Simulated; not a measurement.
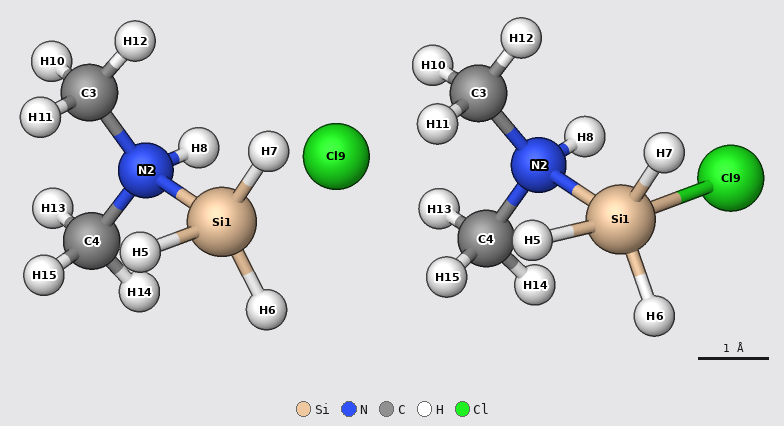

Two geometries of C$_{2}$H$_{10}$ClNSi (started from a transition state, displaced along its imaginary mode), drawn at one scale. One is the start of a relaxation, the other its converged end. Style: ball-and-stick. Shown at a tilt.

Computed with RKS PBE0-D4/def2-TZVP. (force threshold 0.005 eV/Å; at most 200 steps)

**Which one is relaxed?**

The right one is the relaxed one. The largest move after the best rigid fit is that of Cl9, 0.35 Å. By element the largest moves are Cl 0.35 Å, H 0.23 Å, Si 0.13 Å, N 0.10 Å, C 0.06 Å. Near-neighbour distances that change, for instance: Si1–Cl9 2.667 → 2.356 Å, H8–Cl9 1.992 → 2.217 Å, Si1–N2 1.884 → 1.942 Å, Si1–H5 1.515 → 1.530 Å. Among the angles between lasting bonds that change: N2–Si1–H5 93.4° → 85.5°, N2–Si1–H6 113.6° → 121.0°, H5–Si1–H6 104.1° → 97.9°. The energy falls by 7.91 kJ/mol in 21 accepted moves (22 points after the start). Largest force component: 0.82 eV/Å at the start, 0.0046 eV/Å at the end. The line search rejected the trial step at point 7 of the run, counted from 0. The forces were under the threshold at step 11 (counted from 0), but the run went on from there.

Timing: the PBE0-D4/def2-TZVP run behind this (15 atoms in its input) took 2 min of wall time on 8 threads of Intel Xeon at 2.5 GHz. Launch command: `dft run in.yaml --threads 8 --pin off --events-out ev --progress --plain --max-ram 19148MiB`. The host was shared, so the time is rough. The program was a development build.
